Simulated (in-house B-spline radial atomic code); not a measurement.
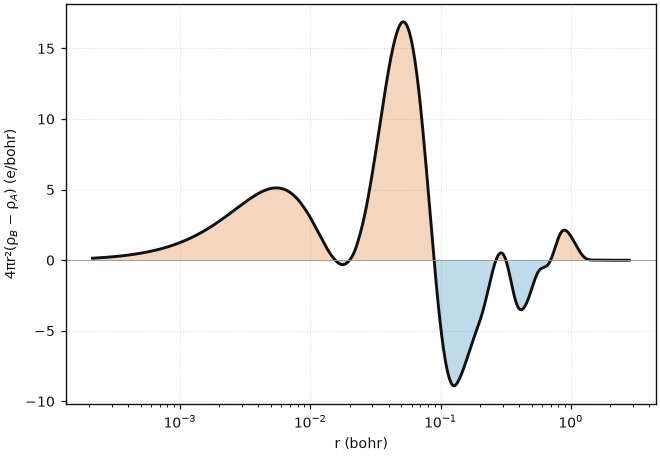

The plutonium ion Pu⁸²⁺ was computed in two configurations: [He] 2s1 2p6 3s2 5p1 (open shells shared over both j by 2j + 1); [Ne] 3s1 7f1 (open shells shared over both j by 2j + 1). Level of theory: Dirac-Hartree-Fock, average of configuration, Fermi nucleus, basis-set limit. Computed with an in-house B-spline radial code.

The plot shows the radial density of run B less that of run A; on the logarithmic r axis, areas aren't charges.

### Assign A and B and describe the change of the density.

A is [He] 2s1 2p6 3s2 5p1 (open shells shared over both j by 2j + 1); B is [Ne] 3s1 7f1 (open shells shared over both j by 2j + 1). B holds 1.5 electrons more than A where the difference is positive (most at r = 0.051 bohr) and 1.5 electrons fewer where it is negative (most at r = 0.13 bohr), with no net change. The energy of B less that of A is −16.41 keV.

Cost: of two timed runs behind this, the shorter took 0.24 s of wall time and the longer 0.38 s, on one thread (processor not recorded).
